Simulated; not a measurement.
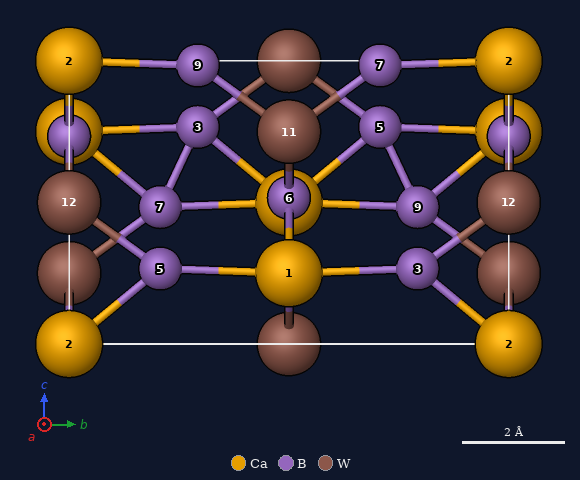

This is the input geometry for a relaxation of solid CaB₄W (built on the zircon type). A ball-and-stick model of the conventional cell (2 times the calculation's cell), seen along the a axis. Lengths and directions refer to the drawn axes.

Case: zircon type (I4_1/amd, No. 141).

Computed with an electronic-structure code, DFT PBE, scalar-relativistic, plane waves, PAW.

Input
```yaml
crystal:
  lattice:
    - [-4.3416557477, 4.3416557477, 2.796756789]
    - [4.3416557477, -4.3416557477, 2.796756789]
    - [4.3416557477, 4.3416557477, -2.796756789]
  atoms:
    - { symbol: Ca, position: [0.75, 0.25, 0.5] }
    - { symbol: Ca, position: [0.0, 0.0, 0.0] }
    - { symbol: B, position: [0.0592055785, 0.2664506563, 0.7927549222] }
    - { symbol: B, position: [0.0164506563, 0.7236957341, 0.7072450778] }
    - { symbol: B, position: [0.4736957341, 0.2664506563, 0.2072450778] }
    - { symbol: B, position: [0.0164506563, 0.3092055785, 0.2927549222] }
    - { symbol: B, position: [0.6907944215, 0.9835493437, 0.7072450778] }
    - { symbol: B, position: [0.7335493437, 0.9407944215, 0.2072450778] }
    - { symbol: B, position: [0.2763042659, 0.9835493437, 0.2927549222] }
    - { symbol: B, position: [0.7335493437, 0.5263042659, 0.7927549222] }
    - { symbol: W, position: [0.25, 0.75, 0.5] }
    - { symbol: W, position: [0.5, 0.5, 0.0] }
basis:
  ecutwfc: 420
kpoints:
  mp_grid: { grid: [8, 8, 8] }
hamiltonian:
  xc: pbe
scf:
  occupations: { method: gaussian, width: 0.1 }
output:
  forces: true
  stress: true
  eigenvalues: true
relax:
  adjacent_minimum: "off"
  f_tol: 0.01
  max_steps: 80
  cell: { stress_tol: 0.05 }
```

Launched with:
```bash
dft run input.yaml --threads 1 --pin off --max-ram 2560MiB --backend cpu --events-out ev --progress --plain --runs-dir out
```

### Predict the outcome.

After 3 accepted moves (4 points after the start) the energy has fallen by 0.3 meV per atom. Largest force component: 0.026 eV/Å at the start, 0.0025 eV/Å at the end. The pressure goes from 0.30 to 0.01 GPa. The SCF was repeated once at an unchanged geometry on a basis and grid sized afresh for the cell, which shifted the energy by 0.1 meV per atom at most. No atom moves by more than 0.005 Å relative to the cell. The drawn cell changes as follows: a = b 8.683 → 8.726 Å (+0.5 %), c 5.594 → 5.573 Å (−0.4 %); the volume changes by +0.6 %. Among the contacts that change: Ca1–B10 2.544 → 2.555 Å, Ca1–W11 2.797 → 2.786 Å, B10–W12 2.224 → 2.229 Å, B3–B7 1.748 → 1.743 Å. The space group stays I4_1/amd (No. 141).

The structure at the end:

```xyz
12
Lattice="-4.3628 4.3628 2.7864 4.3628 -4.3628 2.7864 4.3628 4.3628 -2.7864" Properties=species:S:1:pos:R:3 pbc="T T T"
Ca    0.0000    4.3628    1.3932
Ca    8.7255    0.0000    0.0000
B     4.3628    2.5535   -1.3018
B     6.1721    0.0000    0.0914
B     0.0000    1.8093    1.4846
B     2.5535    0.0000    0.0914
B     4.3628    1.8093    2.6949
B     1.8093    0.0000    4.0881
B     4.3628   -1.8093    2.6949
B     2.5535    4.3628    1.3018
W     4.3628    0.0000    1.3932
W     4.3628    4.3628    0.0000
```

Timing: the PBE cell relaxation behind this (12 atoms in its input) needed 2.7 min of wall time on one thread of Intel Xeon Platinum 8259CL (Skylake/Cascade Lake), with a peak memory of 0.82 GiB. The host was shared, so the time is rough. The program was a development build.
